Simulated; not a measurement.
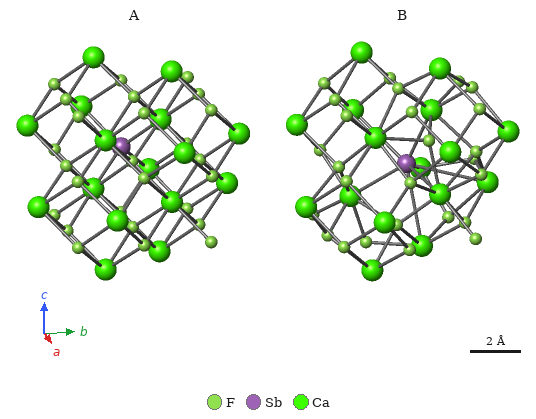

Two geometries of a defect cell of composition F63SbCa32 (cell charge −2), drawn at one scale. One is the start of a relaxation, the other its converged end. A ball-and-stick model of the atoms within 5.0 Å of the atom that moves most (axes of the cell of the calculation (origin shifted)), seen slightly off an axis.

The calculation used an electronic-structure code, DFT, PBEsol, PAW, plane waves. Set-up: plane-wave cutoff 420 eV; k-point mesh 1 × 1 × 1; mesh shifted by (0.25, 0.25, 0.25); no spin polarisation; atoms relaxed in a fixed cell; force threshold 0.03 eV/Å; at most 80 steps.

### Which geometry has the lower energy?

Structure B is the relaxed one. The atoms of the start lie slightly off their symmetric places, so part of the fall in energy undoes that. The largest moves, 1.76 Å, are those of F atoms. By element the largest moves are F 1.76 Å, Sb 1.01 Å, Ca 0.54 Å. The cell stays as it was. Some distances before and after: Ca–F 2.356 → 4.497 Å, Ca–F 2.394 → 4.497 Å, Ca–Sb 4.496 → 3.358 Å, Ca–Sb 4.466 → 3.357 Å. Bonds break, among them: Ca–F (2.36 → 4.50 Å), Ca–F (2.39 → 4.50 Å). Among the angles between lasting bonds that change: Ca–Sb–Ca 108.9° → 83.1°, Ca–Sb–Ca 108.1° → 83.1°, Ca–F–Ca 109.4° → 132.0°. The energy falls by 7.581 eV per cell of the calculation in 14 geometry steps. The largest force component goes from 2.9 to 0.023 eV/Å.

Limits of the set-up: the cell is charged, on a uniform background, and energies carry no finite-size correction.

Timing: the PBEsol relaxation behind this (96 atoms in its input) took 14 s of wall time on one NVIDIA GB200 GPU, with 8 threads of Arm Neoverse V2. Command: `dft run in.yaml --threads 8 --pin off --max-ram 118750MiB --runs-dir r --events-out ev --progress --plain --backend cuda --devices 0, --max-vram 170GiB`. The host was shared, and the program was a development build.
